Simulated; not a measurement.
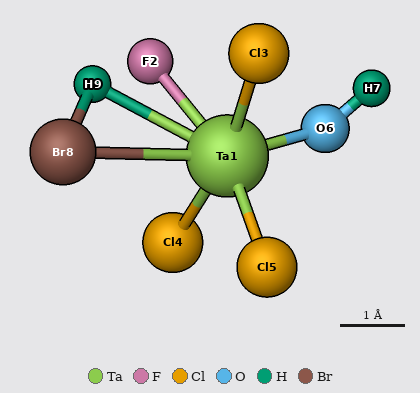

Figure 1. The structure as given in the input (ball-and-stick view, seen at a tilt; atoms are numbered from 1 in the order of the input). Sticks mark near contacts.

# TaH2BrCl3OF: molecular dynamics (part 1 of 4)

- system: TaH2BrCl3OF
- method: RKS PBE/def2-SVP

It belongs to a series of runs on one base structure; here: dynamics from the highest image of the converged band. Figures and captions count atoms from 1; the log counts them from 0 in places.

## Input
```yaml
crystal:
  periodic: [false, false, false]
  atoms:
    - { symbol: Ta, position_ang: [-0.157193, 0.302442, 0.184706] }
    - { symbol: F, position_ang: [1.81787, -0.352025, 0.521895] }
    - { symbol: Cl, position_ang: [-0.416969, 0.028489, 2.515223] }
    - { symbol: Cl, position_ang: [0.531419, 0.609743, -2.029735] }
    - { symbol: Cl, position_ang: [-1.945976, 1.738161, 0.003288] }
    - { symbol: O, position_ang: [-0.888836, -1.391132, -0.128553] }
    - { symbol: H, position_ang: [-1.22148, -2.150742, 0.383575] }
    - { symbol: Br, position_ang: [1.61392, 2.384829, 0.873111] }
    - { symbol: H, position_ang: [2.141548, 0.806432, 0.760891] }
basis:
  gaussian: { orbitals: def2-SVP }
hamiltonian:
  xc: pbe
md:
  timestep: 0.5
  n_steps: 200
  ensemble: nve
  temperature: 100.0
  initial_velocities: maxwell_boltzmann
  seed: 2253
```

Run as:
```bash
dft run input.yaml --threads 4 --pin off --max-ram 5120MiB --backend cpu --events-out ev --progress --plain --runs-dir out
```

## Output
```
Engine: dft, aarch64-unknown-linux-gnu
Functional definition: PBE
  parameter kappa = 0.804
  parameter beta = 0.06672455060314922
  exchange = pbe_x(kappa = kappa, mu = beta*pi^2/3)
  correlation = pbe_c(beta = beta)
1641 factors; their error is unknown
mean field evaluation 1: about -113909.3518 eV, gradient 6.6e1 eV
mean field evaluation 2: about -113736.3671 eV, gradient 2.6e2 eV
mean field evaluation 4: about -113915.7220 eV, gradient 2.7e1 eV
mean field evaluation 8: about -113917.3425 eV, gradient 4.5e-1 eV
mean field evaluation 16: about -113917.2190 eV, gradient 2.4e-3 eV
mean field -113917.21900625 eV, -4186.3805826154 hartree, gradient 6.0e-6 eV, S^2 0.000000; 0 other end points of the search recorded, 0 dependent functions left out
the calculation of the forces begins
reference -113917.21907155 eV, -4186.3805850151 hartree; 59, 59 occupied and 97, 97 virtual orbitals, 1641 factors
md step     0: t =     0.00 fs  T =   100.0 K  F+E_penalty+E_count = -113917.21900625 eV  E_kin = 0.090482 eV  conserved = -113917.12852425 eV  (33 SCF iters)
these checks for a lower state are left out or cut short: starts, cluster_reference, orbital_swaps, neighbouring_geometries, increment
1641 factors; their error is unknown
mean field -113917.21816107 eV, -4186.3805515554 hartree, gradient 1.8e-5 eV, S^2 0.000000; 0 other end points of the search recorded, 0 dependent functions left out
the calculation of the forces begins
reference -113917.21822637 eV, -4186.3805539554 hartree; 59, 59 occupied and 97, 97 virtual orbitals, 1641 factors
md step     1: t =     0.50 fs  T =    99.1 K  F+E_penalty+E_count = -113917.21816107 eV  E_kin = 0.089661 eV  conserved = -113917.12850052 eV  (34 SCF iters)
[... from here on the SCF iterations and repeated set-up lines of each step are left out, up to the last step ...]
md step     2: t =     1.00 fs  T =    96.7 K  F+E_penalty+E_count = -113917.21592476 eV  E_kin = 0.087487 eV  conserved = -113917.12843736 eV  (34 SCF iters)
md step     3: t =     1.50 fs  T =    93.8 K  F+E_penalty+E_count = -113917.21326869 eV  E_kin = 0.084903 eV  conserved = -113917.12836573 eV  (34 SCF iters)
md step     4: t =     2.00 fs  T =    91.7 K  F+E_penalty+E_count = -113917.21128626 eV  E_kin = 0.082961 eV  conserved = -113917.12832494 eV  (34 SCF iters)
md step     5: t =     2.50 fs  T =    90.9 K  F+E_penalty+E_count = -113917.21059898 eV  E_kin = 0.082261 eV  conserved = -113917.12833781 eV  (33 SCF iters)
md step     6: t =     3.00 fs  T =    91.3 K  F+E_penalty+E_count = -113917.21101254 eV  E_kin = 0.082617 eV  conserved = -113917.12839529 eV  (34 SCF iters)
md step     7: t =     3.50 fs  T =    91.9 K  F+E_penalty+E_count = -113917.21165138 eV  E_kin = 0.083188 eV  conserved = -113917.12846317 eV  (34 SCF iters)
md step     8: t =     4.00 fs  T =    91.7 K  F+E_penalty+E_count = -113917.21147835 eV  E_kin = 0.082975 eV  conserved = -113917.12850377 eV  (34 SCF iters)
md step     9: t =     4.50 fs  T =    89.9 K  F+E_penalty+E_count = -113917.20986654 eV  E_kin = 0.081368 eV  conserved = -113917.12849811 eV  (34 SCF iters)
md step    10: t =     5.00 fs  T =    86.7 K  F+E_penalty+E_count = -113917.20689926 eV  E_kin = 0.078447 eV  conserved = -113917.12845201 eV  (34 SCF iters)
md step    11: t =     5.50 fs  T =    82.8 K  F+E_penalty+E_count = -113917.20329144 eV  E_kin = 0.074903 eV  conserved = -113917.12838844 eV  (34 SCF iters)
md step    12: t =     6.00 fs  T =    79.2 K  F+E_penalty+E_count = -113917.20003681 eV  E_kin = 0.071702 eV  conserved = -113917.12833491 eV  (33 SCF iters)
md step    13: t =     6.50 fs  T =    77.0 K  F+E_penalty+E_count = -113917.19797661 eV  E_kin = 0.069664 eV  conserved = -113917.12831271 eV  (33 SCF iters)
md step    14: t =     7.00 fs  T =    76.4 K  F+E_penalty+E_count = -113917.19746354 eV  E_kin = 0.069134 eV  conserved = -113917.12832971 eV  (33 SCF iters)
md step    15: t =     7.50 fs  T =    77.2 K  F+E_penalty+E_count = -113917.19823019 eV  E_kin = 0.069851 eV  conserved = -113917.12837956 eV  (34 SCF iters)
md step    16: t =     8.00 fs  T =    78.5 K  F+E_penalty+E_count = -113917.19949379 eV  E_kin = 0.071051 eV  conserved = -113917.12844243 eV  (34 SCF iters)
md step    17: t =     8.50 fs  T =    79.3 K  F+E_penalty+E_count = -113917.20027290 eV  E_kin = 0.071782 eV  conserved = -113917.12849099 eV  (34 SCF iters)
md step    18: t =     9.00 fs  T =    78.8 K  F+E_penalty+E_count = -113917.19981766 eV  E_kin = 0.071317 eV  conserved = -113917.12850080 eV  (33 SCF iters)
md step    19: t =     9.50 fs  T =    76.8 K  F+E_penalty+E_count = -113917.19798493 eV  E_kin = 0.069521 eV  conserved = -113917.12846349 eV  (34 SCF iters)
md step    20: t =    10.00 fs  T =    74.0 K  F+E_penalty+E_count = -113917.19535809 eV  E_kin = 0.066963 eV  conserved = -113917.12839534 eV  (33 SCF iters)
md step    21: t =    10.50 fs  T =    71.5 K  F+E_penalty+E_count = -113917.19298715 eV  E_kin = 0.064655 eV  conserved = -113917.12833259 eV  (33 SCF iters)
md step    22: t =    11.00 fs  T =    70.2 K  F+E_penalty+E_count = -113917.19183019 eV  E_kin = 0.063518 eV  conserved = -113917.12831211 eV  (33 SCF iters)
md step    23: t =    11.50 fs  T =    70.6 K  F+E_penalty+E_count = -113917.19219930 eV  E_kin = 0.063853 eV  conserved = -113917.12834656 eV  (33 SCF iters)
md step    24: t =    12.00 fs  T =    72.0 K  F+E_penalty+E_count = -113917.19356779 eV  E_kin = 0.065152 eV  conserved = -113917.12841615 eV  (34 SCF iters)
md step    25: t =    12.50 fs  T =    73.4 K  F+E_penalty+E_count = -113917.19486792 eV  E_kin = 0.066386 eV  conserved = -113917.12848212 eV  (33 SCF iters)
md step    26: t =    13.00 fs  T =    73.6 K  F+E_penalty+E_count = -113917.19507978 eV  E_kin = 0.066569 eV  conserved = -113917.12851091 eV  (34 SCF iters)
md step    27: t =    13.50 fs  T =    72.1 K  F+E_penalty+E_count = -113917.19374599 eV  E_kin = 0.065254 eV  conserved = -113917.12849187 eV  (34 SCF iters)
md step    28: t =    14.00 fs  T =    69.3 K  F+E_penalty+E_count = -113917.19114683 eV  E_kin = 0.062709 eV  conserved = -113917.12843816 eV  (34 SCF iters)
md step    29: t =    14.50 fs  T =    66.0 K  F+E_penalty+E_count = -113917.18810925 eV  E_kin = 0.059733 eV  conserved = -113917.12837580 eV  (34 SCF iters)
md step    30: t =    15.00 fs  T =    63.3 K  F+E_penalty+E_count = -113917.18560395 eV  E_kin = 0.057273 eV  conserved = -113917.12833118 eV  (34 SCF iters)
md step    31: t =    15.50 fs  T =    61.9 K  F+E_penalty+E_count = -113917.18432943 eV  E_kin = 0.056008 eV  conserved = -113917.12832154 eV  (32 SCF iters)
md step    32: t =    16.00 fs  T =    62.0 K  F+E_penalty+E_count = -113917.18443763 eV  E_kin = 0.056088 eV  conserved = -113917.12835012 eV  (34 SCF iters)
md step    33: t =    16.50 fs  T =    63.1 K  F+E_penalty+E_count = -113917.18548229 eV  E_kin = 0.057077 eV  conserved = -113917.12840531 eV  (33 SCF iters)
md step    34: t =    17.00 fs  T =    64.3 K  F+E_penalty+E_count = -113917.18660401 eV  E_kin = 0.058140 eV  conserved = -113917.12846390 eV  (34 SCF iters)
md step    35: t =    17.50 fs  T =    64.5 K  F+E_penalty+E_count = -113917.18689953 eV  E_kin = 0.058401 eV  conserved = -113917.12849829 eV  (34 SCF iters)
md step    36: t =    18.00 fs  T =    63.4 K  F+E_penalty+E_count = -113917.18585222 eV  E_kin = 0.057364 eV  conserved = -113917.12848830 eV  (34 SCF iters)
md step    37: t =    18.50 fs  T =    61.0 K  F+E_penalty+E_count = -113917.18363577 eV  E_kin = 0.055202 eV  conserved = -113917.12843420 eV  (34 SCF iters)
md step    38: t =    19.00 fs  T =    58.3 K  F+E_penalty+E_count = -113917.18109991 eV  E_kin = 0.052740 eV  conserved = -113917.12836006 eV  (34 SCF iters)
md step    39: t =    19.50 fs  T =    56.4 K  F+E_penalty+E_count = -113917.17938129 eV  E_kin = 0.051074 eV  conserved = -113917.12830713 eV  (34 SCF iters)
md step    40: t =    20.00 fs  T =    56.4 K  F+E_penalty+E_count = -113917.17929319 eV  E_kin = 0.050988 eV  conserved = -113917.12830521 eV  (34 SCF iters)
md step    41: t =    20.50 fs  T =    58.0 K  F+E_penalty+E_count = -113917.18086498 eV  E_kin = 0.052509 eV  conserved = -113917.12835554 eV  (33 SCF iters)
md step    42: t =    21.00 fs  T =    60.7 K  F+E_penalty+E_count = -113917.18332249 eV  E_kin = 0.054894 eV  conserved = -113917.12842896 eV  (34 SCF iters)
md step    43: t =    21.50 fs  T =    63.0 K  F+E_penalty+E_count = -113917.18552724 eV  E_kin = 0.057041 eV  conserved = -113917.12848579 eV  (34 SCF iters)
md step    44: t =    22.00 fs  T =    64.2 K  F+E_penalty+E_count = -113917.18658380 eV  E_kin = 0.058084 eV  conserved = -113917.12849946 eV  (34 SCF iters)
md step    45: t =    22.50 fs  T =    63.9 K  F+E_penalty+E_count = -113917.18625662 eV  E_kin = 0.057789 eV  conserved = -113917.12846805 eV  (34 SCF iters)
md step    46: t =    23.00 fs  T =    62.6 K  F+E_penalty+E_count = -113917.18501170 eV  E_kin = 0.056601 eV  conserved = -113917.12841047 eV  (33 SCF iters)
md step    47: t =    23.50 fs  T =    61.2 K  F+E_penalty+E_count = -113917.18373226 eV  E_kin = 0.055378 eV  conserved = -113917.12835410 eV  (34 SCF iters)
md step    48: t =    24.00 fs  T =    60.8 K  F+E_penalty+E_count = -113917.18329280 eV  E_kin = 0.054970 eV  conserved = -113917.12832273 eV  (33 SCF iters)
md step    49: t =    24.50 fs  T =    61.7 K  F+E_penalty+E_count = -113917.18418243 eV  E_kin = 0.055854 eV  conserved = -113917.12832876 eV  (33 SCF iters)
md step    50: t =    25.00 fs  T =    64.0 K  F+E_penalty+E_count = -113917.18630606 eV  E_kin = 0.057936 eV  conserved = -113917.12837009 eV  (33 SCF iters)
md step    51: t =    25.50 fs  T =    67.0 K  F+E_penalty+E_count = -113917.18901895 eV  E_kin = 0.060589 eV  conserved = -113917.12843035 eV  (34 SCF iters)
md step    52: t =    26.00 fs  T =    69.5 K  F+E_penalty+E_count = -113917.19138673 eV  E_kin = 0.062903 eV  conserved = -113917.12848385 eV  (34 SCF iters)
md step    53: t =    26.50 fs  T =    70.8 K  F+E_penalty+E_count = -113917.19259293 eV  E_kin = 0.064089 eV  conserved = -113917.12850407 eV  (33 SCF iters)
md step    54: t =    27.00 fs  T =    70.6 K  F+E_penalty+E_count = -113917.19234681 eV  E_kin = 0.063871 eV  conserved = -113917.12847614 eV  (33 SCF iters)
md step    55: t =    27.50 fs  T =    69.3 K  F+E_penalty+E_count = -113917.19109488 eV  E_kin = 0.062685 eV  conserved = -113917.12841033 eV  (34 SCF iters)
md step    56: t =    28.00 fs  T =    68.0 K  F+E_penalty+E_count = -113917.18986699 eV  E_kin = 0.061529 eV  conserved = -113917.12833816 eV  (33 SCF iters)
md step    57: t =    28.50 fs  T =    67.9 K  F+E_penalty+E_count = -113917.18977942 eV  E_kin = 0.061480 eV  conserved = -113917.12829914 eV  (34 SCF iters)
md step    58: t =    29.00 fs  T =    69.8 K  F+E_penalty+E_count = -113917.19143305 eV  E_kin = 0.063118 eV  conserved = -113917.12831552 eV  (34 SCF iters)
md step    59: t =    29.50 fs  T =    73.2 K  F+E_penalty+E_count = -113917.19457787 eV  E_kin = 0.066201 eV  conserved = -113917.12837718 eV  (34 SCF iters)
md step    60: t =    30.00 fs  T =    77.2 K  F+E_penalty+E_count = -113917.19826518 eV  E_kin = 0.069816 eV  conserved = -113917.12844902 eV  (34 SCF iters)
md step    61: t =    30.50 fs  T =    80.6 K  F+E_penalty+E_count = -113917.20138092 eV  E_kin = 0.072887 eV  conserved = -113917.12849360 eV  (33 SCF iters)
md step    62: t =    31.00 fs  T =    82.6 K  F+E_penalty+E_count = -113917.20321844 eV  E_kin = 0.074725 eV  conserved = -113917.12849316 eV  (34 SCF iters)
md step    63: t =    31.50 fs  T =    83.2 K  F+E_penalty+E_count = -113917.20376913 eV  E_kin = 0.075315 eV  conserved = -113917.12845380 eV  (34 SCF iters)
md step    64: t =    32.00 fs  T =    83.2 K  F+E_penalty+E_count = -113917.20363786 eV  E_kin = 0.075239 eV  conserved = -113917.12839852 eV  (34 SCF iters)
md step    65: t =    32.50 fs  T =    83.3 K  F+E_penalty+E_count = -113917.20369200 eV  E_kin = 0.075338 eV  conserved = -113917.12835420 eV  (34 SCF iters)
md step    66: t =    33.00 fs  T =    84.3 K  F+E_penalty+E_count = -113917.20464296 eV  E_kin = 0.076303 eV  conserved = -113917.12833983 eV  (33 SCF iters)
md step    67: t =    33.50 fs  T =    86.6 K  F+E_penalty+E_count = -113917.20673660 eV  E_kin = 0.078375 eV  conserved = -113917.12836203 eV  (34 SCF iters)
md step    68: t =    34.00 fs  T =    89.8 K  F+E_penalty+E_count = -113917.20964825 eV  E_kin = 0.081236 eV  conserved = -113917.12841233 eV  (34 SCF iters)
md step    69: t =    34.50 fs  T =    93.0 K  F+E_penalty+E_count = -113917.21261539 eV  E_kin = 0.084146 eV  conserved = -113917.12846953 eV  (33 SCF iters)
md step    70: t =    35.00 fs  T =    95.3 K  F+E_penalty+E_count = -113917.21477073 eV  E_kin = 0.086264 eV  conserved = -113917.12850681 eV  (34 SCF iters)
md step    71: t =    35.50 fs  T =    96.2 K  F+E_penalty+E_count = -113917.21556671 eV  E_kin = 0.087065 eV  conserved = -113917.12850127 eV  (34 SCF iters)
md step    72: t =    36.00 fs  T =    95.8 K  F+E_penalty+E_count = -113917.21512109 eV  E_kin = 0.086673 eV  conserved = -113917.12844788 eV  (34 SCF iters)
md step    73: t =    36.50 fs  T =    95.0 K  F+E_penalty+E_count = -113917.21428247 eV  E_kin = 0.085915 eV  conserved = -113917.12836707 eV  (34 SCF iters)
md step    74: t =    37.00 fs  T =    95.1 K  F+E_penalty+E_count = -113917.21430622 eV  E_kin = 0.086007 eV  conserved = -113917.12829872 eV  (34 SCF iters)
md step    75: t =    37.50 fs  T =    97.2 K  F+E_penalty+E_count = -113917.21624227 eV  E_kin = 0.087962 eV  conserved = -113917.12828067 eV  (34 SCF iters)
md step    76: t =    38.00 fs  T =   101.7 K  F+E_penalty+E_count = -113917.22036090 eV  E_kin = 0.092035 eV  conserved = -113917.12832547 eV  (34 SCF iters)
md step    77: t =    38.50 fs  T =   107.8 K  F+E_penalty+E_count = -113917.22597188 eV  E_kin = 0.097562 eV  conserved = -113917.12841035 eV  (34 SCF iters)
md step    78: t =    39.00 fs  T =   114.1 K  F+E_penalty+E_count = -113917.23176567 eV  E_kin = 0.103273 eV  conserved = -113917.12849306 eV  (34 SCF iters)
md step    79: t =    39.50 fs  T =   119.3 K  F+E_penalty+E_count = -113917.23645665 eV  E_kin = 0.107920 eV  conserved = -113917.12853704 eV  (33 SCF iters)
md step    80: t =    40.00 fs  T =   122.5 K  F+E_penalty+E_count = -113917.23934914 eV  E_kin = 0.110820 eV  conserved = -113917.12852884 eV  (33 SCF iters)
md step    81: t =    40.50 fs  T =   123.9 K  F+E_penalty+E_count = -113917.24055403 eV  E_kin = 0.112074 eV  conserved = -113917.12848039 eV  (33 SCF iters)
md step    82: t =    41.00 fs  T =   124.2 K  F+E_penalty+E_count = -113917.24081999 eV  E_kin = 0.112403 eV  conserved = -113917.12841676 eV  (34 SCF iters)
md step    83: t =    41.50 fs  T =   124.6 K  F+E_penalty+E_count = -113917.24113691 eV  E_kin = 0.112771 eV  conserved = -113917.12836565 eV  (34 SCF iters)
md step    84: t =    42.00 fs  T =   125.9 K  F+E_penalty+E_count = -113917.24230509 eV  E_kin = 0.113959 eV  conserved = -113917.12834573 eV  (34 SCF iters)
md step    85: t =    42.50 fs  T =   128.5 K  F+E_penalty+E_count = -113917.24463575 eV  E_kin = 0.116273 eV  conserved = -113917.12836238 eV  (34 SCF iters)
md step    86: t =    43.00 fs  T =   132.0 K  F+E_penalty+E_count = -113917.24786619 eV  E_kin = 0.119460 eV  conserved = -113917.12840616 eV  (34 SCF iters)
md step    87: t =    43.50 fs  T =   135.8 K  F+E_penalty+E_count = -113917.25130980 eV  E_kin = 0.122854 eV  conserved = -113917.12845551 eV  (34 SCF iters)
md step    88: t =    44.00 fs  T =   138.9 K  F+E_penalty+E_count = -113917.25419472 eV  E_kin = 0.125710 eV  conserved = -113917.12848494 eV  (34 SCF iters)
md step    89: t =    44.50 fs  T =   141.0 K  F+E_penalty+E_count = -113917.25606726 eV  E_kin = 0.127592 eV  conserved = -113917.12847523 eV  (33 SCF iters)
md step    90: t =    45.00 fs  T =   142.2 K  F+E_penalty+E_count = -113917.25708020 eV  E_kin = 0.128653 eV  conserved = -113917.12842672 eV  (33 SCF iters)
md step    91: t =    45.50 fs  T =   143.2 K  F+E_penalty+E_count = -113917.25797703 eV  E_kin = 0.129613 eV  conserved = -113917.12836373 eV  (34 SCF iters)
md step    92: t =    46.00 fs  T =   145.2 K  F+E_penalty+E_count = -113917.25971190 eV  E_kin = 0.131387 eV  conserved = -113917.12832487 eV  (33 SCF iters)
md step    93: t =    46.50 fs  T =   148.7 K  F+E_penalty+E_count = -113917.26286873 eV  E_kin = 0.134530 eV  conserved = -113917.12833892 eV  (33 SCF iters)
md step    94: t =    47.00 fs  T =   153.4 K  F+E_penalty+E_count = -113917.26723036 eV  E_kin = 0.138826 eV  conserved = -113917.12840449 eV  (33 SCF iters)
md step    95: t =    47.50 fs  T =   158.4 K  F+E_penalty+E_count = -113917.27179694 eV  E_kin = 0.143307 eV  conserved = -113917.12849040 eV  (33 SCF iters)
md step    96: t =    48.00 fs  T =   162.1 K  F+E_penalty+E_count = -113917.27526097 eV  E_kin = 0.146707 eV  conserved = -113917.12855428 eV  (33 SCF iters)
md step    97: t =    48.50 fs  T =   163.7 K  F+E_penalty+E_count = -113917.27665242 eV  E_kin = 0.148085 eV  conserved = -113917.12856711 eV  (33 SCF iters)
md step    98: t =    49.00 fs  T =   162.8 K  F+E_penalty+E_count = -113917.27578826 eV  E_kin = 0.147263 eV  conserved = -113917.12852551 eV  (33 SCF iters)
md step    99: t =    49.50 fs  T =   160.1 K  F+E_penalty+E_count = -113917.27333113 eV  E_kin = 0.144882 eV  conserved = -113917.12844951 eV  (33 SCF iters)
md step   100: t =    50.00 fs  T =   157.1 K  F+E_penalty+E_count = -113917.27048870 eV  E_kin = 0.142120 eV  conserved = -113917.12836890 eV  (32 SCF iters)
md step   101: t =    50.50 fs  T =   155.0 K  F+E_penalty+E_count = -113917.26853606 eV  E_kin = 0.140223 eV  conserved = -113917.12831346 eV  (32 SCF iters)
md step   102: t =    51.00 fs  T =   154.8 K  F+E_penalty+E_count = -113917.26834872 eV  E_kin = 0.140047 eV  conserved = -113917.12830208 eV  (33 SCF iters)
md step   103: t =    51.50 fs  T =   156.7 K  F+E_penalty+E_count = -113917.27010394 eV  E_kin = 0.141766 eV  conserved = -113917.12833770 eV  (34 SCF iters)
md step   104: t =    52.00 fs  T =   160.1 K  F+E_penalty+E_count = -113917.27323731 eV  E_kin = 0.144831 eV  conserved = -113917.12840585 eV  (34 SCF iters)
md step   105: t =    52.50 fs  T =   163.8 K  F+E_penalty+E_count = -113917.27667553 eV  E_kin = 0.148197 eV  conserved = -113917.12847839 eV  (34 SCF iters)
md step   106: t =    53.00 fs  T =   166.6 K  F+E_penalty+E_count = -113917.27928060 eV  E_kin = 0.150757 eV  conserved = -113917.12852332 eV  (34 SCF iters)
```

The PBE/def2-SVP dynamics run behind this (9 atoms in its input) took 10 min (wall time) on 4 threads of Arm Neoverse V1, with a peak memory of 0.29 GiB. The host was shared, so the time is rough. The program was a development build.
